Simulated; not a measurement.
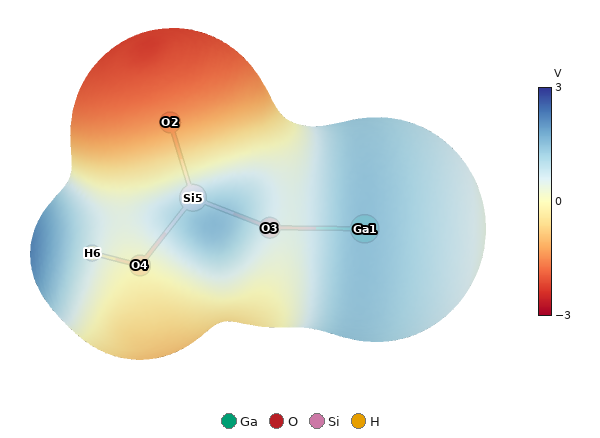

The picture shows: GaHO$_{3}$Si (SMILES O=[Si](O)[O][Ga]). The electrostatic potential painted on the density surface at 0.001 e/bohr³, seen at a tilt; the colour scale runs from red (negative) to blue (positive).

Geometry: B3LYP-D3(BJ)/def2-SVP.

Computed with an electronic-structure code, isolated molecule in a Gaussian basis; Kohn-Sham density functional theory, functional PBE0.

Input file:

```
crystal:
  periodic: [false, false, false]
  atoms:
    - symbol: Ga
      position_ang: [0.493626, -3.989007, -1.514288]
    - symbol: O
      position_ang: [-2.661913, -3.858443, 1.472720]
    - symbol: O
      position_ang: [-0.221393, -3.413399, 0.087063]
    - symbol: O
      position_ang: [-0.565020, -2.229943, 2.391564]
    - symbol: Si
      position_ang: [-1.271889, -3.240066, 1.301368]
    - symbol: H
      position_ang: [-1.119447, -2.059446, 3.165449]
basis:
  gaussian: {orbitals: def2-TZVPD}
hamiltonian: {xc: pbe0}
output: {forces: true, orbitals: {seedname: orbitals}}
```

Run with:

```sh
dft run input.yaml --threads 1 --pin off --max-ram 2610MiB --events-out events.jsonl --progress --plain --runs-dir runs
```

Describe the electrostatic potential map.

Answer. The most negative region (about −2.2 V) lies over O2, the most positive (about +2.1 V) over H6. O2 is a likely acceptor of a hydrogen bond.

The run behind this (6 atoms in its input) took 18 s of wall time on one thread of Arm Neoverse V1. The host was shared, so the time is rough. The program was a development build.
